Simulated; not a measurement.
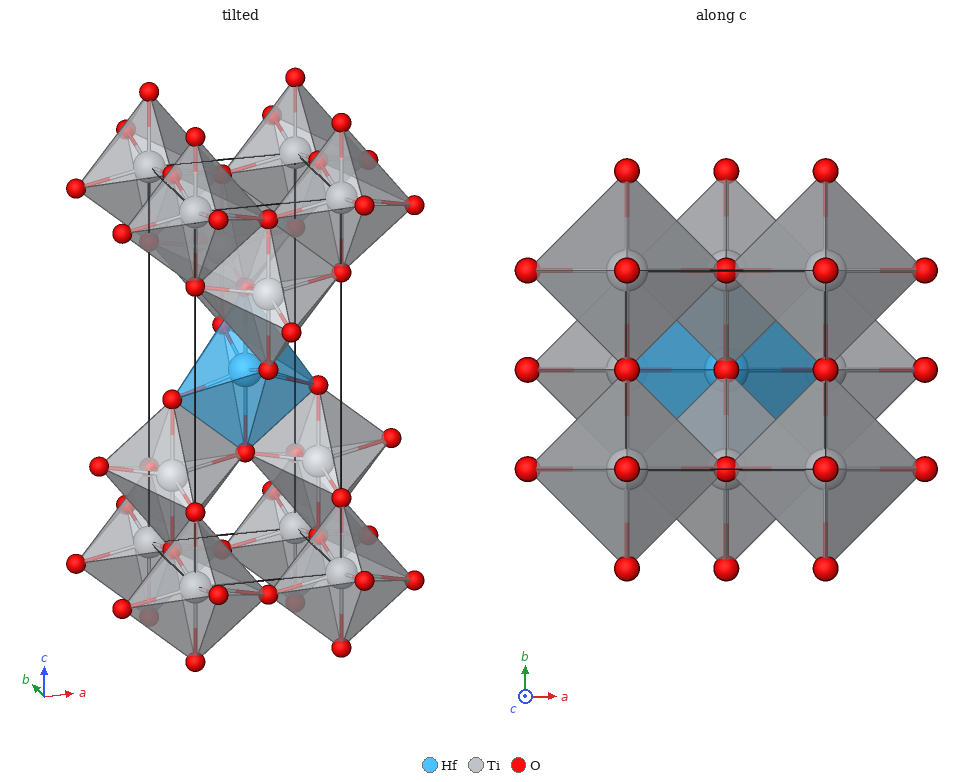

Crystal structure, polyhedral style, seen slightly off an axis and along the c axis. The conventional unit cell is drawn as a box. Some atoms of the next cells are drawn as well.

HfTi₃O₈, space group P-4m2 (No. 115), a = 3.858 Å, b = 3.858 Å, c = 9.937 Å, α = 90.00°, β = 90.00°, γ = 90.00°. The initial geometry was a structure type filled with these elements by a generator (whether the compound takes this form wasn't checked). Earlier steps of the study, as a rule a relaxation of our own, may have changed the cell and positions, so they can lie some per cent off the listed ones. A calculation with the program used it as input.

This one geometry was computed with an electronic-structure code (DFT, plane waves, PAW) at three levels of theory: PBE, PBE+U (U_eff = 4.00 eV on Ti d) and r2SCAN.

Which level gives the highest pressure at this volume, and what does that say about its equilibrium volume?

Highest: PBE+U (U_eff = 4.00 eV on Ti d) (2.1 GPa), which points to the largest equilibrium volume. Lowest, with the smallest volume: r2SCAN (-4.6 GPa). Levels within 0.5 GPa of each other can't be told apart.

How does the band gap change with the level of theory?

PBE: a gap of 2.09 eV, indirect; r2SCAN: a gap of 2.45 eV, indirect; PBE+U (U_eff = 4.00 eV on Ti d): a gap of 2.57 eV, indirect.

Collect the results in a table.

| level | cutoff (eV) | k-mesh of the run's cell | gap (eV) | pressure (GPa) |
| --- | --- | --- | --- | --- |
| PBE | 420 | 8×8×4 | 2.09 | 0.0 |
| PBE+U (U_eff = 4.00 eV on Ti d) | 420 | 8×8×4 | 2.57 | 2.1 |
| r2SCAN | 500 | 8×8×4 | 2.45 | -4.6 |

Gaps are taken on the k-mesh, the band path or extra points of each run.

Wall times with 12 atoms in the input: PBE single point, 2.7 min; PBE+U single point, 3 min; r2SCAN single point, 4 min. They ran on 4 threads of Arm Neoverse N1. Launch command: `dft run input.yaml --threads 4 --pin off --max-ram 8192MiB --backend cpu --events-out ev --progress --plain --runs-dir out`. Each time covers all that its run computed. The hosts were shared with other jobs. The program was a development build.
